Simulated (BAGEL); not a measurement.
# BH (SMILES [BH]): a chain of runs

Wanted: a single-point energy (HF/def2-TZVP), then the energy (NEVPT2(2,2)/def2-TZVP), then a single-point energy (CASPT2(2,2)/def2-TZVP) of BH. 

The calculation is run with BAGEL 1.2.2.

1 further run of the same task is left out (set aside as unsound or not needed).

## 1. Starting point

BH: 2 atoms, total charge 0, spin state singlet. As SMILES, `[BH]`. The B1–H2 distance was set to 3.451 Å, away from the relaxed value.

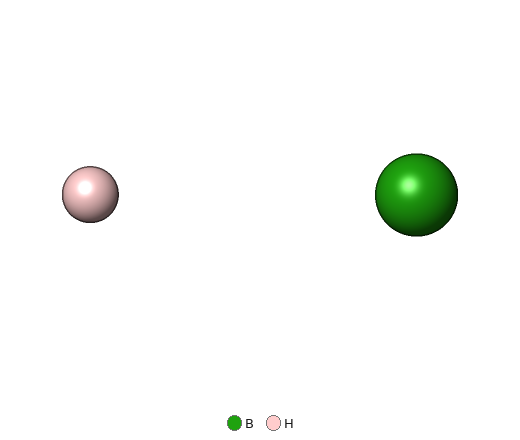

The structure, seen from a chosen angle (boron green, hydrogen pink).

## 2. The energy at HF/def2-TZVP (density fitting with svp-jkfit) (run 1)

hf.json reads:

```json
{ "bagel": [

{
  "title": "molecule",
  "basis": "def2-tzvp.json",
  "df_basis": "svp-jkfit",
  "angstrom": false,
  "geometry": [
    { "atom": "B", "xyz": [     0.00000000,     0.00000000,    -4.19197946 ] },
    { "atom": "H", "xyz": [     0.00000000,     0.00000000,     2.32889848 ] }
  ]
},

{
  "title": "hf"
},

{
  "title": "print",
  "file": "orbitals.molden",
  "orbitals": true
}

]}
```

The basis set def2-TZVP is read from a file made from the Basis Set Exchange's data (not shown).

Launch:

```sh
$ BAGEL_NUM_THREADS=1 BAGEL hf.json > hf.out
```

What it wrote:

```text
* using 1 threads per process

  ===============================================================
  ===============================================================

  *** Geometry ***

  { "atom" : "B", "xyz" : [      0.000000,      0.000000,     -4.191979 ] },
  { "atom" : "H", "xyz" : [      0.000000,      0.000000,      2.328898 ] },

  Number of auxiliary basis functions:       93

  Since a DF basis is specified, we compute 2- and 3-index integrals:
    o Being stored without compression. Storage requirement is 0.001 GB

  Number of basis functions:       37
  Number of electrons      :        6

    * METHOD: MOLECULE                             0.01

  *** RHF ***

  === Nuclear Repulsion ===
     0.7667679178

      * DIIS with orbital gradients will be used.

  === RHF iteration (def2-tzvp.json) ===
      0        -24.83999681          0.01243696           0.00
      1        -24.83979121          0.02169248           0.00
      2        -24.92342818          0.00210878           0.00
      3        -24.92449978          0.00069601           0.00
      4        -24.92464524          0.00007517           0.00
      5        -24.92464728          0.00001078           0.00
      6        -24.92464733          0.00000139           0.00
      7        -24.92464733          0.00000045           0.00
      8        -24.92464733          0.00000013           0.00
      9        -24.92464733          0.00000001           0.00
     10        -24.92464733          0.00000000           0.00
    * SCF iteration converged.

    * Permanent dipole moment:
           (   -0.000000,     0.000000,     2.444743) a.u.

    * METHOD: HF                                   0.04

    * METHOD: PRINT                                0.00

  ===============================================================
```

Wall time 0.22 s (1 thread of Arm Neoverse V1, shared host).

## 3. A single-point energy at NEVPT2(2,2)/def2-TZVP (density fitting with svp-jkfit) (run 2)

input.json reads:

```json
{ "bagel" : [

{
  "title" : "molecule",
  "basis" : "def2-tzvp.json",
  "df_basis" : "svp-jkfit",
  "geometry" : [
    { "atom" : "B", "xyz" : [     0.00000000,     0.00000000,    -4.19197946 ] },
    { "atom" : "H", "xyz" : [     0.00000000,     0.00000000,     2.32889848 ] }
  ]
},

{ "title" : "hf" },

{
  "title" : "nevpt2",
  "nstate" : 1,
  "nact" : 2,
  "nclosed" : 2,
  "nspin" : 0,
  "active" : [3, 4],
  "maxiter" : 200,
  "natocc" : "true",
  "ncore" : 1
},

{ "title" : "print", "file" : "orbitals.molden", "orbitals" : "true" }

]}
```

The basis set def2-TZVP is read from a file made from the Basis Set Exchange's data (not shown).

Launch:

```sh
$ BAGEL_NUM_THREADS=1 BAGEL input.json > input.out
```

What it wrote:

```text
* using 1 threads per process

  ===============================================================
  ===============================================================

  *** Geometry ***

  { "atom" : "B", "xyz" : [      0.000000,      0.000000,     -4.191979 ] },
  { "atom" : "H", "xyz" : [      0.000000,      0.000000,      2.328898 ] },

  Number of auxiliary basis functions:       93

  Since a DF basis is specified, we compute 2- and 3-index integrals:
    o Being stored without compression. Storage requirement is 0.001 GB

  Number of basis functions:       37
  Number of electrons      :        6

    * METHOD: MOLECULE                             0.02

  *** RHF ***

  === Nuclear Repulsion ===
     0.7667679178

      * DIIS with orbital gradients will be used.

  === RHF iteration (def2-tzvp.json) ===
      0        -24.83999681          0.01243696           0.00
      1        -24.83979121          0.02169248           0.00
      2        -24.92342818          0.00210878           0.00
      3        -24.92449978          0.00069601           0.00
      4        -24.92464524          0.00007517           0.00
      5        -24.92464728          0.00001078           0.00
      6        -24.92464733          0.00000139           0.00
      7        -24.92464733          0.00000045           0.00
      8        -24.92464733          0.00000013           0.00
      9        -24.92464733          0.00000001           0.00
     10        -24.92464733          0.00000000           0.00
    * SCF iteration converged.

    * Permanent dipole moment:
           (   -0.000000,     0.000000,     2.444743) a.u.

    * METHOD: HF                                   0.04

    * freezing 1 orbital
  ---------------------------
      CASSCF calculation
  ---------------------------

    ==== Active orbitals : =====
         Orbital 3
         Orbital 4
    ============================

    * nstate   :      1
    * nclosed  :      2
    * nact     :      2
    * nvirt    :     33
  === CASSCF iteration (def2-tzvp.json) ===

    * Using the second-order algorithm

      0  0       -24.99752658     2.22e-02      0.00

      1  0       -25.03036491     2.65e-03      0.01

      2  0       -25.03076822     6.74e-04      0.01

      3  0       -25.03079093     1.99e-04      0.01

      4  0       -25.03079291     5.89e-05      0.01

      5  0       -25.03079308     1.74e-05      0.01

      6  0       -25.03079310     5.17e-06      0.01

      7  0       -25.03079310     1.53e-06      0.01

      8  0       -25.03079310     4.54e-07      0.01

      9  0       -25.03079310     1.35e-07      0.01

     10  0       -25.03079310     4.00e-08      0.01

     11  0       -25.03079310     1.18e-08      0.01

     12  0       -25.03079310     3.62e-09      0.01

    * Second-order optimization converged. *

     guess   0:   closed 1.                   open ..

  === FCI iteration ===

      0  0       -24.88816484     9.76e-02      0.00
      1  0       -25.02082033     2.80e-02      0.00
      2  0 *     -25.03079310     8.96e-16      0.00

     * ci vector, state   0, <S^2> = 0.0000
       2.     0.7957731720
       .2    -0.6055947975

  === DF-NEVPT2 calculation ===

    * 3-index integral transformation done
    * assembly done

      NEVPT2 correlation energy:   -0.0484832528      0.01

          (+0)     -0.0240710913
          (+0)'    -0.0075004111
          (+1)     -0.0006732747
          (+1)'    -0.0000000000
          (+2)     -0.0001106545
          (-1)     -0.0159262293
          (-1)'     0.0000000000
          (-2)     -0.0002015919

      NEVPT2 total energy:        -25.0792763541

    * METHOD: NEVPT2                               0.11

    * METHOD: PRINT                                0.00

  ===============================================================
```

Wall time 0.32 s (1 thread of Arm Neoverse V1, shared host).

## 4. The energy at CASPT2(2,2)/def2-TZVP (density fitting with svp-jkfit) (run 3)

input.json reads:

```json
{ "bagel": [

{
  "title": "molecule",
  "basis": "def2-tzvp.json",
  "df_basis": "svp-jkfit",
  "geometry": [
    { "atom": "B", "xyz": [     0.00000000,     0.00000000,    -4.19197946 ] },
    { "atom": "H", "xyz": [     0.00000000,     0.00000000,     2.32889848 ] }
  ]
},

{ "title": "hf" },

{ "title": "casscf", "nstate": 1, "nact": 2, "nclosed": 2, "active": [3, 4], "maxiter": 200, "natocc": true },

{ "title": "print", "file": "orbitals.molden", "orbitals": true },

{ "title": "smith", "method": "caspt2", "ms": true, "xms": true, "sssr": true, "shift": 0.2, "shift_imag": true, "ncore": 1 }

]}
```

The basis set def2-TZVP is read from a file made from the Basis Set Exchange's data (not shown).

Launch:

```sh
$ BAGEL_NUM_THREADS=1 BAGEL input.json > input.out
```

What it wrote:

```text
* using 1 threads per process

  ===============================================================
  ===============================================================

  *** Geometry ***

  { "atom" : "B", "xyz" : [      0.000000,      0.000000,     -4.191979 ] },
  { "atom" : "H", "xyz" : [      0.000000,      0.000000,      2.328898 ] },

  Number of auxiliary basis functions:       93

  Since a DF basis is specified, we compute 2- and 3-index integrals:
    o Being stored without compression. Storage requirement is 0.001 GB

  Number of basis functions:       37
  Number of electrons      :        6

    * METHOD: MOLECULE                             0.02

  *** RHF ***

  === Nuclear Repulsion ===
     0.7667679178

      * DIIS with orbital gradients will be used.

[... 6 lines left out ...]
    * SCF iteration converged.
[... 1 line left out ...]
    * Permanent dipole moment:
[... 27 lines left out ...]
    * Second-order optimization converged. *
[... 9 lines left out ...]
     * ci vector, state   0, <S^2> = 0.0000
[... 16 lines left out ...]
    * Zeroth order energy : state  0       -0.2875574527

    * CASPT2 iteration is performed using orthogonal basis

      -------------------------------------------  CASPT2 iteration  ---------------------------------------------------
       #      aibj      arbs      arbi      airj      risj      airs      arst      rist         Etot      error   time
      ------------------------------------------------------------------------------------------------------------------

       0  -0.02360  -0.00026  -0.01748  -0.00077  -0.00020  -0.00727  -0.00000   0.00000   -0.0495820  0.0009291   0.01
       1  -0.02360  -0.00026  -0.01749  -0.00077  -0.00020  -0.00731  -0.00000   0.00000   -0.0496386  0.0000719   0.01
       2  -0.02360  -0.00026  -0.01749  -0.00077  -0.00020  -0.00731  -0.00000  -0.00000   -0.0496391  0.0000079   0.01
       3  -0.02360  -0.00026  -0.01749  -0.00077  -0.00020  -0.00731  -0.00000  -0.00000   -0.0496391  0.0000013   0.01
       4  -0.02360  -0.00026  -0.01749  -0.00077  -0.00020  -0.00731   0.00000  -0.00000   -0.0496391  0.0000001   0.01

      ------------------------------------------------------------------------------------------------------------------

    * CASPT2 energy : state  0      -25.0814028056
        w/o shift correction        -25.0804321914
        reference weight              0.9692501763

    * METHOD: SMITH                                0.05

  ===============================================================
```

Wall time 0.38 s (1 thread of Arm Neoverse V1, shared host).

## 5. Summary of results

```
                                  quantity         value
         run 1, HF/def2-TZVP: total energy  -24.92465 Eh
        run 1, HF/def2-TZVP: dipole moment        6.21 D
          run 1, HF/def2-TZVP: HOMO energy      -6.86 eV
          run 1, HF/def2-TZVP: LUMO energy      -1.15 eV
        run 1, HF/def2-TZVP: HOMO–LUMO gap       5.71 eV
run 2, NEVPT2(2,2)/def2-TZVP: total energy  -25.07928 Eh
run 3, CASPT2(2,2)/def2-TZVP: total energy  -25.08140 Eh
```

**Reading.** One bond (run 1, HF/def2-TZVP) is far stretched, which a spin-restricted single reference describes badly; a broken-symmetry solution may lie lower.
